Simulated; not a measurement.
# Adsorbates on Ti(0001) at a quarter monolayer

Which adsorbates raise and which lower the work function of Ti(0001), and does electronegativity tell?

How it was computed: unnamed code, plane waves with PAW datasets (the program's set soft_2), PBE; unreconstructed slabs of 4 layers at the tabulated experimental lattice constant with the lower two held, one adsorbate in a 2×2 cell relaxed from the site named, 6×6 k-points (12×12 for the clean 1×1 cell), 18 Å of vacuum, dipole correction. The dipole per adsorbate is the change of the cell's dipole; electronegativities are Pauling's.

The runs side by side:

```tsv
system	starting site	electronegativity, adsorbate less metal	clean (eV)	covered (eV)	change (eV)	dipole per adsorbate (D)
Cs/Ti(0001)	fcc	−0.75	4.37	1.60	−2.77	+2.21
K/Ti(0001)	fcc	−0.72	4.37	1.63	−2.75	+2.19
Ca/Ti(0001)	fcc	−0.54	4.37	2.14	−2.24	+1.78
Na/Ti(0001)	fcc	−0.61	4.37	2.14	−2.23	+1.77
Y/Ti(0001)	fcc	−0.32	4.37	2.47	−1.90	+1.51
La/Ti(0001)	fcc	−0.44	4.37	2.52	−1.86	+1.48
Li/Ti(0001)	fcc	−0.56	4.37	2.53	−1.84	+1.47
Mg/Ti(0001)	fcc	−0.23	4.37	3.03	−1.34	+1.06
I/Ti(0001)	fcc	+1.12	4.37	3.92	−0.45	+0.36
Br/Ti(0001)	fcc	+1.42	4.37	4.08	−0.29	+0.23
Cl/Ti(0001)	fcc	+1.62	4.37	4.15	−0.22	+0.17
O/Ti(0001)	fcc	+1.90	4.37	4.21	−0.16	+0.12
H/Ti(0001)	fcc	+0.66	4.37	4.30	−0.07	+0.05
Se/Ti(0001)	fcc	+1.01	4.37	4.71	+0.34	−0.28
S/Ti(0001)	fcc	+1.04	4.37	4.72	+0.35	−0.29
Si/Ti(0001)	fcc	+0.36	4.37	4.95	+0.58	−0.47
P/Ti(0001)	fcc	+0.65	4.37	5.04	+0.67	−0.55
B/Ti(0001)	fcc	+0.50	4.37	5.10	+0.72	−0.59
```

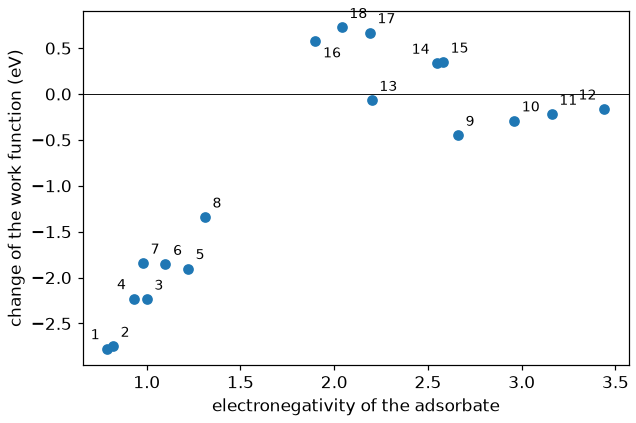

Change of the work function at 0.25 ML.

**Reading.** The change runs from −2.77 eV (Cs/Ti(0001)) to +0.72 eV (B/Ti(0001)); falls of over 0.15 eV: 12, rises: 5, in between: 1. Over all rows it follows the electronegativity of the adsorbate loosely (correlation 0.79); among the 10 adsorbates with an electronegativity over 1.8 alone the correlation is −0.73. Of the 10 adsorbates whose electronegativity passes the metal's by 0.25 or more, 5 raise it by over 0.15 eV; among these the change falls with electronegativity (correlation −0.73). A positive dipole has its positive end outwards. Worked for Cs/Ti(0001): +2.21 D is +0.460 e·Å, one in 30.1 Å², and the Helmholtz step −180.95 V·Å × p/A is −2.76 eV against a change of −2.77 eV; what is left is a shift on the thin slab's other side.

What the numbers leave out: One starting site was run; real layers may sit elsewhere, sink into the surface or rebuild it. Changes under about 0.15 eV are within the error of slabs this thin. The runs are without spin. The table is a selection: not every member that was run is listed.

Wall times in the study that this comes from, which may hold more runs than are used here (PBE, cutoff 420 eV), on shared hosts:

| run | formula | atoms | k-mesh | hardware | runs | wall time |
| --- | --- | --- | --- | --- | --- | --- |
| relaxation of atoms | Ti; Ti4H | 4 to 5 | 12×12×1 | 2 threads of Arm Neoverse V1 | 5 | 17 to 20 s each |
| relaxation of atoms and DOS | various | 17 | 6×6×1 | 2 threads of Arm Neoverse V1 | 4 | 2.2 to 4.6 min each |
| relaxation of atoms | Ti | 4 | 12×12×1 | 2 threads of Arm Neoverse N1 | 1 | 32 s |
| relaxation of atoms and DOS | KTi16 | 17 | 6×6×1 | 2 threads of Arm Neoverse N1 | 1 | 5.6 min |
| relaxation of atoms | various | 4 to 37 | 4×4×1 to 12×12×1 | 4 threads of Arm Neoverse V1 | 15 | 9.2 s to 21 min each |
| relaxation of atoms and DOS | various | 17 to 18 | 6×6×1 | 4 threads of Arm Neoverse V1 | 9 | 69 s to 6.2 min each |
| relaxation of atoms | various | 4 to 37 | 4×4×1 to 12×12×1 | 4 threads of Arm Neoverse V2 | 7 | 7.7 s to 11 min each |
| relaxation of atoms and DOS | various | 17 to 18 | 6×6×1 | 4 threads of Arm Neoverse V2 | 4 | 75 s to 5.2 min each |
| relaxation of atoms | Ti; Ti4Br | 4 to 5 | 12×12×1 | 4 threads of Intel Xeon 6975P-C (Granite Rapids) | 2 | 5.6 to 7.3 s each |
| relaxation of atoms and DOS | Ti16Br | 17 | 6×6×1 | 4 threads of Intel Xeon 6975P-C (Granite Rapids) | 1 | 39 s |
| relaxation of atoms | Ti; Ti4Cl | 4 to 5 | 12×12×1 | 4 threads of Intel Xeon at 2.80GHz (Skylake/Cascade Lake) | 2 | 12 s each |
| relaxation of atoms and DOS | Ti16Cl | 17 | 6×6×1 | 4 threads of Intel Xeon at 2.80GHz (Skylake/Cascade Lake) | 1 | 63 s |
| relaxation of atoms | Ti; Ti4O | 4 to 5 | 12×12×1 | 4 threads of Intel Xeon Platinum 8488C (Sapphire Rapids) | 2 | 6.5 to 13 s each |
| relaxation of atoms and DOS | Ti16O | 17 | 6×6×1 | 4 threads of Intel Xeon Platinum 8488C (Sapphire Rapids) | 1 | 73 s |
| relaxation of atoms | Ti; Ti4Se | 4 to 5 | 12×12×1 | 4 threads of AMD EPYC 7571 | 2 | 30 to 35 s each |
| relaxation of atoms and DOS | Ti16Se | 17 | 6×6×1 | 4 threads of AMD EPYC 7571 | 1 | 5 min |

[Logs are printed without paths, hosts, clocks, repeated set-up lines and the standing remarks that a program may print on its own settings, such as how far it seeks lower states.]
